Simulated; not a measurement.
**Ni2SbMo2 (element-swapped structure): how the settings move a single-point run**

Question: which choices in the input matter for Ni2SbMo2 (element-swapped structure)?

Method: reference: DFT LDA, plane waves, PAW, scalar-relativistic, no spin polarisation.

## 1. The structure to begin with

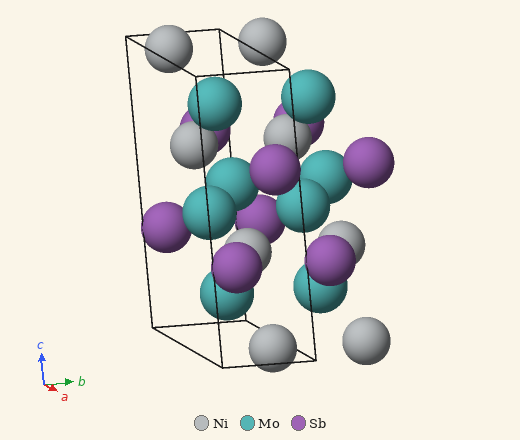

The starting structure, seen slightly off an axis (nickel light grey, molybdenum teal, antimony purple). 1×2×1 cells are drawn.

Structure file:

```cif
data_structure
_symmetry_space_group_name_H-M 'P 1'
_symmetry_Int_Tables_number 1
_cell_length_a 6.0854
_cell_length_b 2.9751
_cell_length_c 8.7457
_cell_angle_alpha 90.000
_cell_angle_beta 105.443
_cell_angle_gamma 90.000
_cell_volume 152.62
loop_
_atom_site_label
_atom_site_type_symbol
_atom_site_fract_x
_atom_site_fract_y
_atom_site_fract_z
_atom_site_occupancy
Ni1 Ni 0.27830 0.25000 0.98910 1
Ni2 Ni 0.72170 0.75000 0.01090 1
Mo1 Mo 0.66450 0.25000 0.48020 1
Mo2 Mo 0.33550 0.75000 0.51980 1
Sb1 Sb 0.99710 0.25000 0.33780 1
Sb2 Sb 0.00290 0.75000 0.66220 1
Ni3 Ni 0.52600 0.25000 0.69330 1
Ni4 Ni 0.47400 0.75000 0.30670 1
Mo3 Mo 0.89430 0.25000 0.88570 1
Mo4 Mo 0.10570 0.75000 0.11430 1
```

## 2. Baseline

The input, input.yaml:

```yaml
crystal:
  lattice:
    - [6.085395, 0.0, 0.0]
    - [0.0, 2.975114, 0.0]
    - [-2.328805, 0.0, 8.429962]
  atoms:
    - { symbol: Ni, position: [0.2783, 0.25, 0.9891] }
    - { symbol: Ni, position: [0.7217, 0.75, 0.0109] }
    - { symbol: Mo, position: [0.6645, 0.25, 0.4802] }
    - { symbol: Mo, position: [0.3355, 0.75, 0.5198] }
    - { symbol: Sb, position: [0.9971, 0.25, 0.3378] }
    - { symbol: Sb, position: [0.0029, 0.75, 0.6622] }
    - { symbol: Ni, position: [0.526, 0.25, 0.6933] }
    - { symbol: Ni, position: [0.474, 0.75, 0.3067] }
    - { symbol: Mo, position: [0.8943, 0.25, 0.8857] }
    - { symbol: Mo, position: [0.1057, 0.75, 0.1143] }
  symmetry: { tolerance: 0.0003 }
kpoints:
  mp_grid: { grid: [3, 6, 2], shift: [0, 0, 0] }
magnetization:
  spin_polarized: false
scf:
  occupations: { method: gaussian, width: 0.1668 }
hamiltonian:
  pseudopotentials: { kind: paw }
  xc: lda
basis:
  ecutwfc: 420
output:
  forces: true
  stress: true
  eigenvalues: true
```

The run is started by

```console
dft run input.yaml --threads 1 --pin off --max-ram 2560MiB --backend cpu --events-out ev --progress --plain --runs-dir out
```

The program printed (excerpt; [...] marks lines left out):

```text
Warning: RAYON_NUM_THREADS=1 ignored (pool sized by the plan → 1); use --threads N
[...]
Pseudopotentials: kind: paw
Pseudopotential: Ni, paw, valence charge 18, recommended cutoff 420 eV (normal), Ni.paw
Pseudopotential: Mo, paw, valence charge 14, recommended cutoff 420 eV (normal), Mo.paw
Pseudopotential: Sb, paw, valence charge 15, recommended cutoff 420 eV (normal), Sb.paw
Functional definition: SPW92
[...]
Crystal: 10 atoms, lattice volume = 152.622 Å³
Basis set: ecut = 420 eV, 2963 PW (Γ)
Bands: 95, of which v1, the nominal top of the filled ones, is band 79 counted from 1 (78 counted from 0)
Symmetry: 4 space group operations
Space group: P21/m (ITA 11), of the structure as read, at distance tolerance 1.6e-3 Å
k-points: 16 of 36
[...]
SCF iter   1: F=—  HF=-55126.842969 eV  |F-HF|=—  |Δ(HF+E_count)|=         —  Δρ=1.90e-2  dr2=2.91e-1  ethr=1.77e-3  ⟨swp⟩=5.2  Hψ=5363  notcnv=0
[...]
SCF iter   8: F=-55126.772601 eV  HF=-55126.772601 eV  |F-HF|=9.12e-8  |Δ(HF+E_count)|=   8.61e-8  Δρ=6.91e-6  dr2=8.75e-8  ethr=6.33e-11  ⟨swp⟩=8.8  Hψ=7193  notcnv=0
[...]
SCF converged after 8 iterations
Free energy (F): -55126.772601 eV
[...]
E sigma→0 (E₀):  -55126.695692 eV
Entropy (-TS):   -0.153818 eV (-15.382 meV/atom)
Fermi energy:    17.658026 eV
[...]
--- Forces (eV/Å), atoms counted from 1 ---
  atom   1  Ni     5.00228234     0.00000000    -0.48627844
  atom   2  Ni    -5.00228234     0.00000000     0.48627844
  atom   3  Mo     0.88688237     0.00000000     0.61822053
  atom   4  Mo    -0.88688237     0.00000000    -0.61822053
  atom   5  Sb    -1.20735951     0.00000000    -1.06056190
  atom   6  Sb     1.20735951     0.00000000     1.06056190
  atom   7  Ni    -0.90980764     0.00000000     5.50783344
  atom   8  Ni     0.90980764     0.00000000    -5.50783344
[...]
--- Stress (GPa, compression-positive) ---
       33.699331       0.000000      -3.041206
        0.000000      24.899638       0.000000
       -3.041206       0.000000      30.658854
  P = ⅓ Tr σ = 29.7526 GPa (297.526 kbar)
--- Band table (eV; the first three rows and the last of 16) ---
[...]
```

Run time: 25 s. Hardware: 1 thread of AMD EPYC 7R43 (Zen 3), shared host; peak memory 0.58 GiB.

## 3. Changing settings: mp_grid.shift [0.5, 0.5, 0.5], n_extra_bands 8, dr2_threshold 1.0e-09

Edit input.yaml of step 2 so:

```diff
@@ -18,3 +18,3 @@
 kpoints:
-  mp_grid: { grid: [3, 6, 2], shift: [0, 0, 0] }
+  mp_grid: { grid: [3, 6, 2], shift: [0.5, 0.5, 0.5] }
 magnetization:
@@ -23,2 +23,4 @@
   occupations: { method: gaussian, width: 0.1668 }
+  n_extra_bands: 8
+  convergence: { dr2_threshold: 1.0e-09 }
 hamiltonian:
```

The run is started by

```console
dft run input.yaml --threads 1 --pin off --max-ram 2560MiB --backend cpu --events-out ev --progress --plain --runs-dir out
```

The program printed (excerpt; [...] marks lines left out):

```text
Warning: RAYON_NUM_THREADS=1 ignored (pool sized by the plan → 1); use --threads N
scf.n_extra_bands = 8 over 79 filled bands (N_el = 158.0): the run solves 87 bands
[...]
[... 5 set-up lines as earlier in the session ...]
[...]
Crystal: 10 atoms, lattice volume = 152.622 Å³
Basis set: ecut = 420 eV, 2963 PW (Γ)
Bands: 87, of which v1, the nominal top of the filled ones, is band 79 counted from 1 (78 counted from 0)
[... 2 set-up lines as earlier in the session ...]
k-points: 9 of 36
[...]
SCF converged after 11 iterations
Free energy (F): -55126.746948 eV
[...]
E sigma→0 (E₀):  -55126.674889 eV
Entropy (-TS):   -0.144119 eV (-14.412 meV/atom)
Fermi energy:    17.703009 eV
[...]
--- Forces (eV/Å), atoms counted from 1 ---
  atom   1  Ni     5.04035478     0.00000000    -0.53423503
  atom   2  Ni    -5.04035478     0.00000000     0.53423503
  atom   3  Mo     0.85150317     0.00000000     0.56308460
  atom   4  Mo    -0.85150317     0.00000000    -0.56308460
  atom   5  Sb    -1.20518652     0.00000000    -0.95392547
  atom   6  Sb     1.20518652     0.00000000     0.95392547
  atom   7  Ni    -0.85558133     0.00000000     5.57514831
  atom   8  Ni     0.85558133     0.00000000    -5.57514831
[...]
--- Stress (GPa, compression-positive) ---
       33.361016       0.000000      -3.077965
        0.000000      24.387825       0.000000
       -3.077965       0.000000      31.066385
  P = ⅓ Tr σ = 29.6051 GPa (296.051 kbar)
--- Band table (eV; the first three rows and the last of 9) ---
[...]
```

Run time: 17 s. Hardware: 1 thread of AMD EPYC 7R43 (Zen 3), shared host; peak memory 0.51 GiB.

Changing the k-point mesh, band count and convergence setting moves the energy by +2.6 meV/atom, and the largest force goes from 5.58 to 5.64 eV/Å. Sampling errors of the energy have no fixed sign. Of the settings changed, the mesh is the one that moves energies this far. Cost: 11 SCF cycles against 8, 17 s against 25 s.

## 4. Changed: occupations.method methfessel_paxton, occupations.width 0.15, dr2_threshold 1.0e-11

Edit input.yaml of step 2 so:

```diff
@@ -22,3 +22,4 @@
 scf:
-  occupations: { method: gaussian, width: 0.1668 }
+  occupations: { method: methfessel_paxton, width: 0.15 }
+  convergence: { dr2_threshold: 1.0e-11 }
 hamiltonian:
```

The run is started by

```console
dft run input.yaml --threads 1 --pin off --max-ram 2560MiB --backend cpu --events-out ev --progress --plain --runs-dir out
```

The program printed (excerpt; [...] marks lines left out):

```text
Warning: RAYON_NUM_THREADS=1 ignored (pool sized by the plan → 1); use --threads N
[...]
[... 5 set-up lines as earlier in the session ...]
[...]
Crystal: 10 atoms, lattice volume = 152.622 Å³
Basis set: ecut = 420 eV, 2963 PW (Γ)
Bands: 95, of which v1, the nominal top of the filled ones, is band 79 counted from 1 (78 counted from 0)
[... 2 set-up lines as earlier in the session ...]
k-points: 16 of 36
[...]
SCF iter   1: F=—  HF=-55126.768776 eV  |F-HF|=—  |Δ(HF+E_count)|=         —  Δρ=1.93e-2  dr2=2.98e-1  ethr=1.77e-3  ⟨swp⟩=5.3  Hψ=5395  notcnv=0
[...]
Fermi energy:    17.656774 eV
Step filling:    the computed levels leave a gap of 0.0161 eV = 0.1 smearing widths at the electron count; against every level under it full and every level over it empty, smearing changes F+E_penalty+E_count by -3.584 meV and its σ→0 estimate by -2.665 meV
[...]
--- Forces (eV/Å), atoms counted from 1 ---
  atom   1  Ni     5.03689221     0.00000000    -0.46379070
  atom   2  Ni    -5.03689221     0.00000000     0.46379070
  atom   3  Mo     0.86369842     0.00000000     0.63631426
  atom   4  Mo    -0.86369842     0.00000000    -0.63631426
  atom   5  Sb    -1.20283131     0.00000000    -1.05518733
  atom   6  Sb     1.20283131     0.00000000     1.05518733
  atom   7  Ni    -0.90198040     0.00000000     5.50216747
  atom   8  Ni     0.90198040     0.00000000    -5.50216747
[...]
--- Stress (GPa, compression-positive) ---
       33.743140       0.000000      -3.128666
        0.000000      24.792978       0.000000
       -3.128666       0.000000      30.407634
  P = ⅓ Tr σ = 29.6479 GPa (296.479 kbar)
--- Band table (eV; the first three rows and the last of 16) ---
[...]
```

Wall time 31 s (1 thread of AMD EPYC 7R43 (Zen 3), shared host); peak memory 0.58 GiB.

Changing the smearing and convergence setting hardly moves the energy: +0.2 meV/atom. Cost: 13 SCF cycles against 8.

## 5. Changing settings: symmetry.detect false, mp_grid.grid [2, 4, 1], tolerance left out

Edit input.yaml of step 2 so:

```diff
@@ -16,5 +16,5 @@
     - { symbol: Mo, position: [0.1057, 0.75, 0.1143] }
-  symmetry: { tolerance: 0.0003 }
+  symmetry: { detect: false }
 kpoints:
-  mp_grid: { grid: [3, 6, 2], shift: [0, 0, 0] }
+  mp_grid: { grid: [2, 4, 1], shift: [0, 0, 0] }
 magnetization:
```

The run is started by

```console
dft run input.yaml --threads 1 --pin off --max-ram 2560MiB --backend cpu --events-out ev --progress --plain --runs-dir out
```

The program printed (excerpt; [...] marks lines left out):

```text
Warning: RAYON_NUM_THREADS=1 ignored (pool sized by the plan → 1); use --threads N
[...]
[... 5 set-up lines as earlier in the session ...]
[...]
Crystal: 10 atoms, lattice volume = 152.622 Å³
Basis set: ecut = 420 eV, 2963 PW (Γ)
Bands: 95, of which v1, the nominal top of the filled ones, is band 79 counted from 1 (78 counted from 0)
Symmetry: 1 space group operations
k-points: 6 of 8 (time reversal used)
[...]
SCF iter   1: F=—  HF=-55126.879098 eV  |F-HF|=—  |Δ(HF+E_count)|=         —  Δρ=1.73e-2  dr2=1.86e-1  ethr=1.77e-3  ⟨swp⟩=5.2  Hψ=2011  notcnv=0
[...]
SCF iter   9: F=-55126.818431 eV  HF=-55126.818431 eV  |F-HF|=2.41e-8  |Δ(HF+E_count)|=   1.36e-8  Δρ=4.04e-6  dr2=2.52e-8  ethr=6.33e-11  ⟨swp⟩=9.2  Hψ=2472  notcnv=0
[...]
SCF converged after 9 iterations
Free energy (F): -55126.818431 eV
[...]
E sigma→0 (E₀):  -55126.742966 eV
Entropy (-TS):   -0.150930 eV (-15.093 meV/atom)
Fermi energy:    17.730819 eV
[...]
--- Forces (eV/Å), atoms counted from 1 ---
  atom   1  Ni     4.96754558    -0.00000001    -0.45582419
  atom   2  Ni    -4.96753908     0.00000064     0.45582773
  atom   3  Mo     0.55338846    -0.00000022     0.18942744
  atom   4  Mo    -0.55338914    -0.00000029    -0.18943219
  atom   5  Sb    -1.01848176     0.00000006    -0.79503549
  atom   6  Sb     1.01848296     0.00000003     0.79503097
  atom   7  Ni    -0.76767943     0.00000095     5.29335237
  atom   8  Ni     0.76768308    -0.00000013    -5.29337111
[...]
--- Stress (GPa, compression-positive) ---
       31.387181      -0.000002      -2.645549
       -0.000002      27.235963       0.000002
       -2.645550       0.000002      30.316437
  P = ⅓ Tr σ = 29.6465 GPa (296.465 kbar)
--- Band table (eV; the first three rows and the last of 6) ---
[...]
```

Run time: 14 s. Hardware: 1 thread of AMD EPYC 7R43 (Zen 3), shared host; peak memory 0.45 GiB.

Changing the use of symmetry and k-point mesh moves the energy by -4.6 meV/atom, and the largest force goes from 5.58 to 5.35 eV/Å. The energy is not variational in the mesh, so the sign tells nothing. Of the settings changed, the mesh is the one that moves energies this far. Cost: 9 SCF cycles against 8, 14 s against 25 s. The variant is not converged in its settings.

## 6. Changed: mp_grid.shift [0.5, 0.5, 0.5], xc_grid 4

Edit input.yaml of step 2 so:

```diff
@@ -18,3 +18,3 @@
 kpoints:
-  mp_grid: { grid: [3, 6, 2], shift: [0, 0, 0] }
+  mp_grid: { grid: [3, 6, 2], shift: [0.5, 0.5, 0.5] }
 magnetization:
@@ -28,2 +28,3 @@
   ecutwfc: 420
+  xc_grid: 4
 output:
```

The run is started by

```console
dft run input.yaml --threads 1 --pin off --max-ram 2560MiB --backend cpu --events-out ev --progress --plain --runs-dir out
```

The program printed (excerpt; [...] marks lines left out):

```text
Warning: RAYON_NUM_THREADS=1 ignored (pool sized by the plan → 1); use --threads N
[...]
[... 5 set-up lines as earlier in the session ...]
[...]
Crystal: 10 atoms, lattice volume = 152.622 Å³
Basis set: ecut = 420 eV, 2963 PW (Γ), exchange–correlation on 180×80×240 points (64 copies of the dense FFT grid, shifted against one another)
Bands: 95, of which v1, the nominal top of the filled ones, is band 79 counted from 1 (78 counted from 0)
[... 2 set-up lines as earlier in the session ...]
k-points: 9 of 36
[...]
SCF converged after 8 iterations
Free energy (F): -55126.746951 eV
[...]
E sigma→0 (E₀):  -55126.674891 eV
Entropy (-TS):   -0.144119 eV (-14.412 meV/atom)
Fermi energy:    17.703009 eV
[...]
--- Forces (eV/Å), atoms counted from 1 ---
  atom   1  Ni     5.04031368     0.00000000    -0.53418223
  atom   2  Ni    -5.04031368     0.00000000     0.53418223
  atom   3  Mo     0.85148081     0.00000000     0.56308382
  atom   4  Mo    -0.85148081     0.00000000    -0.56308382
  atom   5  Sb    -1.20518958     0.00000000    -0.95389884
  atom   6  Sb     1.20518958     0.00000000     0.95389884
  atom   7  Ni    -0.85558682     0.00000000     5.57520130
  atom   8  Ni     0.85558682     0.00000000    -5.57520130
[...]
--- Stress (GPa, compression-positive) ---
       33.360843       0.000000      -3.077970
        0.000000      24.387889       0.000000
       -3.077970       0.000000      31.066576
  P = ⅓ Tr σ = 29.6051 GPa (296.051 kbar)
--- Band table (eV; the first three rows and the last of 9) ---
[...]
```

It took 16 s on 1 thread of AMD EPYC 7R43 (Zen 3), shared host; peak memory 0.56 GiB.

Changing the k-point mesh and numerical grids moves the energy by +2.6 meV/atom, and the largest force goes from 5.58 to 5.64 eV/Å. Of the settings changed, the mesh is the one that moves energies this far. Cost: 16 s against 25 s.

## 7. All runs together

```csv
run,ending,energy change,pressure (GPa),gap (eV),force (eV/Å),cycles,time
reference,converged,0,29.8,0.00,5.58,8,25 s
"1: mp_grid.shift [0.5, 0.5, 0.5], n_extra_bands 8, dr2_threshold 1.0e-09",converged,+2.6 meV/atom,29.6,0.00,5.64,11,17 s
"2: occupations.method methfessel_paxton, occupations.width 0.15, dr2_threshold 1.0e-11",converged,+0.2 meV/atom (σ→0),29.6,0.00,5.58,13,31 s
"3: symmetry.detect false, mp_grid.grid [2, 4, 1], tolerance left out",converged,-4.6 meV/atom,29.6,0.00,5.35,9,14 s
"4: mp_grid.shift [0.5, 0.5, 0.5], xc_grid 4",converged,+2.6 meV/atom,29.6,0.00,5.64,8,16 s
```

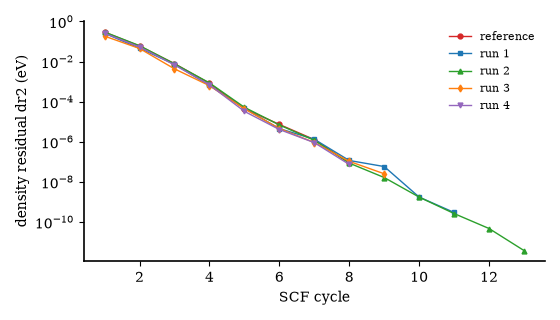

Residual by cycle in the longest SCF loop of each run; runs are numbered as in the table.

What this shows: Of the variants the dearest is «occupations.method methfessel_paxton, occupations.width 0.15, dr2_threshold 1.0e-11» (31 s), the cheapest «symmetry.detect false, mp_grid.grid [2, 4, 1], tolerance left out» (14 s), on a shared host. The structure is not at rest: the sound run finds 30 GPa, so these are no properties of the relaxed crystal. The reference leaves spin out although Mo and Ni can carry a moment, so its state need not be the lowest.

The reference is no final answer either: its mesh is coarse for a cell with so small a gap or none; the structure is made up and not relaxed.
